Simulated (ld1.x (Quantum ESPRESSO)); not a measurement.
# Ta: generating and testing an ultrasoft potential

Aim: build the potential from the settings below, then test how well it stands in for the atom: other configurations, scattering, ghost states and the plane-wave cutoff that it needs.

Method: ld1.x (Quantum ESPRESSO) 7.5, LDA (PW92), scalar-relativistic.

**1. Starting point**

The settings as typed:

| Property | Result |
| --- | --- |
| element | tantalum (Ta, Z = 73) |
| type | ultrasoft |
| frozen core | [Kr] 4d10 4f14 |
| valence charge | 13 |
| reference configuration | 5s2 5p6 5d3 6s1.5 6p0 (charge +0.5) |
| partial waves | 5s (bound): rcut 1.50, rcutus 2.05 bohr; 6s (bound): rcut 1.50, rcutus 2.05 bohr; 5p (bound): rcut 1.70, rcutus 2.20 bohr; 6p (bound, empty): rcut 1.70, rcutus 2.20 bohr; 5d (bound): rcut 2.15, rcutus 2.75 bohr; 5d channel at -0.2 Ry: rcut 2.15, rcutus 2.75 bohr |
| local potential | all-electron potential smoothed inside 2.00 bohr (lloc = -1) |
| core correction | Bessel-smoothed model core inside 1.55 bohr |
| augmentation charge | built from norm-conserving waves at rcut, not smoothed further |

**2. Generation**

Ta.in

```
 &input
   title='Ta', zed=73., rel=1, dft='PW', iswitch=3,
   config='[Xe] 4f14 5d3 6s1.5 6p0',
   nld=3, rlderiv=3.00, eminld=-8.0, emaxld=5.0, deld=0.04
 /
 &inputp
   pseudotype=3, tm=.true., lloc=-1, rcloc=2.00,
   nlcc=.true., new_core_ps=.true., rcore=1.55,
   file_pseudopw='Ta.UPF', file_wfcaegen='ae.wfc', file_wfcncgen='nc.wfc', file_beta='beta', file_chi='chi', file_wfcusgen='us.wfc'
 /
6
5S  1  0   2.00   0.00  1.50  2.05  0.0
6S  2  0   1.50   0.00  1.50  2.05  0.0
5P  2  1   6.00   0.00  1.70  2.20  0.0
6P  3  1   0.00   0.00  1.70  2.20  0.0
5D  3  2   3.00   0.00  2.15  2.75  0.0
5D  3  2   0.00  -0.20  2.15  2.75  0.0
 &test
   configts(1)='5s2 5p6 5d3 6s1.5 6p0'
 /
```

The run is started by

```bash
$ ld1.x < Ta.in > Ta.out
```

Output in Ta.out (without the banner and most projector matrices):

```text
     Program LD1 v.7.5
     --------------------------- All-electron run ----------------------------

     Ta
     scalar relativistic calculation

     atomic number is 73.00
     dft =PW   lsd =0 sic =0 latt =0  beta=0.20 tr2=1.0E-14
     Exchange-correlation= PW
                           (   1   4   0   0   0   0   0)
     mesh =1273 r(mesh) = 100.43799 a.u. xmin = -7.00 dx = 0.01250
     1 Ry =  13.60569312 eV, c = 137.03599908

     n l     nl                  e(Ry)          e(Ha)          e(eV)
     1 0     1S 1( 2.00)     -4947.7977     -2473.8989    -67318.2178
     2 0     2S 1( 2.00)      -850.3804      -425.1902    -11570.0144
     2 1     2P 1( 6.00)      -745.5217      -372.7608    -10143.3392
     3 0     3S 1( 2.00)      -194.9661       -97.4831     -2652.6494
     3 1     3P 1( 6.00)      -163.7839       -81.8919     -2228.3928
     4 0     4S 1( 2.00)       -39.9047       -19.9523      -542.9309
     4 1     4P 1( 6.00)       -29.6713       -14.8356      -403.6984
     3 2     3D 1(10.00)      -127.3401       -63.6700     -1732.5503
     5 0     5S 1( 2.00)        -5.6360        -2.8180       -76.6820
     5 1     5P 1( 6.00)        -3.1646        -1.5823       -43.0571
     4 2     4D 1(10.00)       -16.5732        -8.2866      -225.4896
     4 3     4F 1(14.00)        -2.0886        -1.0443       -28.4173
     5 2     5D 1( 3.00)        -0.5246        -0.2623        -7.1379
     6 0     6S 1( 1.50)        -0.6369        -0.3185        -8.6655
     6 1     6P 1( 0.00)        -0.2955        -0.1477        -4.0204

     final scf error:  9.0E-15 reached in  29 iterations

     Etot =  -31190.424940 Ry,  -15595.212470 Ha, -424367.350113 eV

     Ekin =   34266.902270 Ry,   17133.451135 Ha,  466224.956557 eV
     Encl =  -77035.233377 Ry,  -38517.616688 Ha,-1048117.744982 eV
     Eh   =   12189.493105 Ry,    6094.746553 Ha,  165846.502512 eV
     Exc  =    -611.586938 Ry,    -305.793469 Ha,   -8321.064199 eV

     normalization and overlap integrals

     s(1S/1S) =  1.000000  <r> =   0.0187  <r2> =    0.0005  r(max) =   0.0116
     s(2S/2S) =  1.000000  <r> =   0.0790  <r2> =    0.0074  r(max) =   0.0670
     s(2P/2P) =  1.000000  <r> =   0.0706  <r2> =    0.0061  r(max) =   0.0549
     s(3S/3S) =  1.000000  <r> =   0.2050  <r2> =    0.0480  r(max) =   0.1891
     s(3P/3P) =  1.000000  <r> =   0.2050  <r2> =    0.0487  r(max) =   0.1868
     s(4S/4S) =  1.000000  <r> =   0.4590  <r2> =    0.2379  r(max) =   0.4315
     s(4P/4P) =  1.000000  <r> =   0.4880  <r2> =    0.2710  r(max) =   0.4480
     s(3D/3D) =  1.000000  <r> =   0.1857  <r2> =    0.0404  r(max) =   0.1510
     s(5S/5S) =  1.000000  <r> =   1.0995  <r2> =    1.3602  r(max) =   0.9847
     s(5P/5P) =  1.000000  <r> =   1.2941  <r2> =    1.9036  r(max) =   1.1298
     s(4D/4D) =  1.000000  <r> =   0.5233  <r2> =    0.3177  r(max) =   0.4593
     s(4F/4F) =  1.000000  <r> =   0.6394  <r2> =    0.5210  r(max) =   0.4424
     s(5D/5D) =  1.000000  <r> =   2.1676  <r2> =    5.7021  r(max) =   1.5833
     s(6S/6S) =  1.000000  <r> =   3.1555  <r2> =   11.2779  r(max) =   2.7102
     s(6P/6P) =  1.000000  <r> =   4.3070  <r2> =   21.1726  r(max) =   3.6130

     ------------------------ End of All-electron run ------------------------

     --------------------- Generating US pseudopotential ---------------------

      Generating local potential from pseudized AE potential:
      Matching radius rcloc =   2.0000

      Local pseudo, rcloc= 1.983 Estimated cut-off energy=     6.24 Ry

      Computing core charge for nlcc:

       r > 1.56 : true rho core
      Core charge pseudized with two Bessel functions
      Integrated core pseudo-charge :   4.39

      Wfc   5S  rcut= 1.506  Using Troullier-Martins method
      Wfc-us  5S rcutus= 2.033  Estimated cut-off energy=    13.85 Ry

      Wfc   6S  rcut= 1.506  Using Troullier-Martins method
      Wfc-us  6S rcutus= 2.033  Estimated cut-off energy=    28.26 Ry

      Wfc   5P  rcut= 1.707  Using Troullier-Martins method
      Wfc-us  5P rcutus= 2.191  Estimated cut-off energy=    18.01 Ry

      Wfc   6P  rcut= 1.707  Using Troullier-Martins method
      Wfc-us  6P rcutus= 2.191  Estimated cut-off energy=    33.70 Ry

      Wfc   5D  rcut= 2.137  Using Troullier-Martins method
      Wfc-us  5D rcutus= 2.744  Estimated cut-off energy=    15.46 Ry

      Wfc   5D  rcut= 2.137  Using Troullier-Martins method
      Wfc-us  5D rcutus= 2.744  Estimated cut-off energy=    17.98 Ry

     ------------------- End of pseudopotential generation -------------------

     [... the all-electron block is printed once more ...]


     Computing logarithmic derivative in   3.01413

       Warning: n=1, l=0 expected 0 nodes, found 1
       Setting wfc to zero for this iteration
       (This warning will only be printed once per wavefunction)

     Computing logarithmic derivative in   3.01413
     Computing the partial wave expansion
     R is outside the sphere for l=    0 j= 0.00
     R is outside the sphere for l=    0 j= 0.00
     R is outside the sphere for l=    1 j= 0.00
     R is outside the sphere for l=    1 j= 0.00
     R is outside the sphere for l=    2 j= 0.00
     R is outside the sphere for l=    2 j= 0.00

     ---------------------- Testing the pseudopotential ----------------------

     Ta
     scalar relativistic calculation

     atomic number is 73.00   valence charge is 13.00
     dft =PW   lsd =0 sic =0 latt =0  beta=0.20 tr2=1.0E-14
     mesh =1273 r(mesh) = 100.43799 xmin = -7.00 dx = 0.01250

     n l     nl             e AE (Ry)        e PS (Ry)    De AE-PS (Ry)
     1 0     5S   1( 2.00)       -5.63603       -5.74779        0.11176  !
     2 1     5P   1( 6.00)       -3.16464       -3.26124        0.09660  !
     3 2     5D   1( 3.00)       -0.52463       -0.59071        0.06608  !
     2 0     6S   1( 1.50)       -0.63690       -0.54762       -0.08929  !
     3 1     6P   1( 0.00)       -0.29550       -0.30081        0.00531  !

     eps = 1.4E-15  iter = 12

     Etot =  -31190.424940 Ry,  -15595.212470 Ha, -424367.350113 eV
     Etotps =  -122.366910 Ry,     -61.183455 Ha,   -1664.886620 eV

     Ekin =      25.133786 Ry,      12.566893 Ha,     341.962580 eV
     Encl =    -217.391423 Ry,    -108.695712 Ha,   -2957.760992 eV
     Ehrt =      86.017705 Ry,      43.008852 Ha,    1170.330497 eV
     Ecxc =     -20.922568 Ry,     -10.461284 Ha,    -284.666042 eV
     (Ecc =      -5.373734 Ry,      -2.686867 Ha,     -73.113378 eV)
     Epseu=       4.795591 Ry,       2.397795 Ha,      65.247337 eV

     ---------------------- End of pseudopotential test ----------------------
```

It took 2.4 s on 1 thread of Neoverse-V2, shared host. (Generation and the later configuration tests together.)

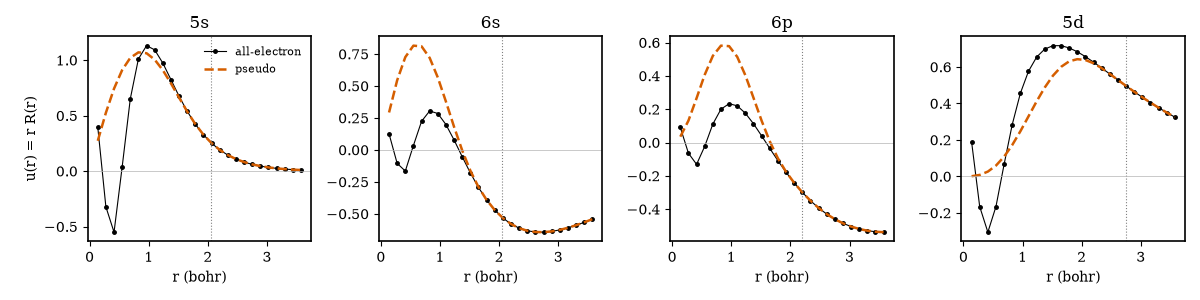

All-electron and pseudo partial waves (5s, 6s, 6p, 5d), with the matching radii dotted. The curves join 26 sampled radii, too few to resolve the innermost nodes.

(Part 1 of 2 ends here.)
